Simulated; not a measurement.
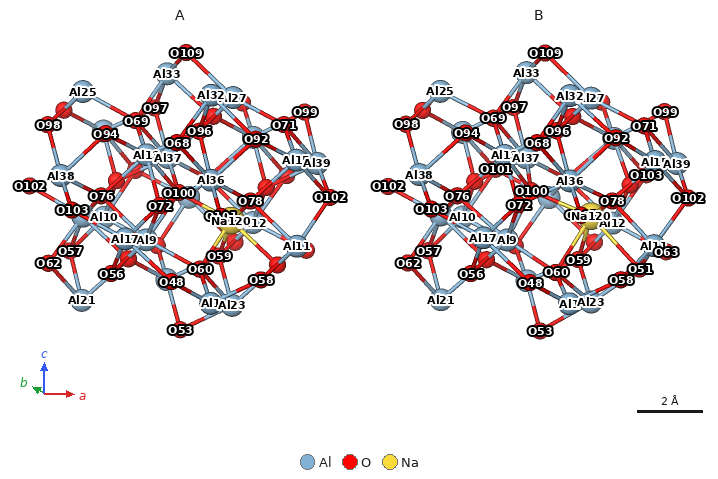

Two geometries of a defect cell of composition Al47O72Na (cell charge −2), drawn at one scale. One is the start of a relaxation, the other its converged end. Style: ball-and-stick. Shown: the atoms within 5.0 Å of the atom that moves most (axes of the cell of the calculation (origin shifted)), slightly off an axis.

The calculation used DFT, PBEsol, PAW, plane waves. Set-up: plane-wave cutoff 420 eV; k-point mesh 1 × 1 × 1; mesh shifted by (0.25, 0.25, 0.25); no spin polarisation; atoms relaxed in a fixed cell; force threshold 0.03 eV/Å; at most 80 steps.

Question: Which one is relaxed?

Answer: Structure B is the relaxed one. The energy falls by 4.674 eV per cell of the calculation in 5 geometry steps. The largest force component goes from 4.8 to 0.015 eV/Å. The atom that moves furthest is an O atom (0.22 Å roughly along [−3 0 1]). Largest moves by element: O 0.22 Å, Na 0.14 Å, Al 0.11 Å. The cell stays as it was. Near-neighbour distances that change, for instance: Na–O 1.959 → 2.216 Å, Na–O 1.983 → 2.216 Å, Na–O 1.843 → 2.029 Å, Na–O 1.878 → 2.029 Å. Among the angles between lasting bonds that change: O–Al–O 85.1° → 100.1°, O–Al–O 86.5° → 100.1°, Al–O–Na 95.9° → 86.1°. Cost: 6.3 s on 1 × NVIDIA GB200 with 8 threads of Arm Neoverse-V2, peak memory 1.9 GiB.

Limits of the set-up: the cell is charged, on a uniform background, and energies carry no finite-size correction.
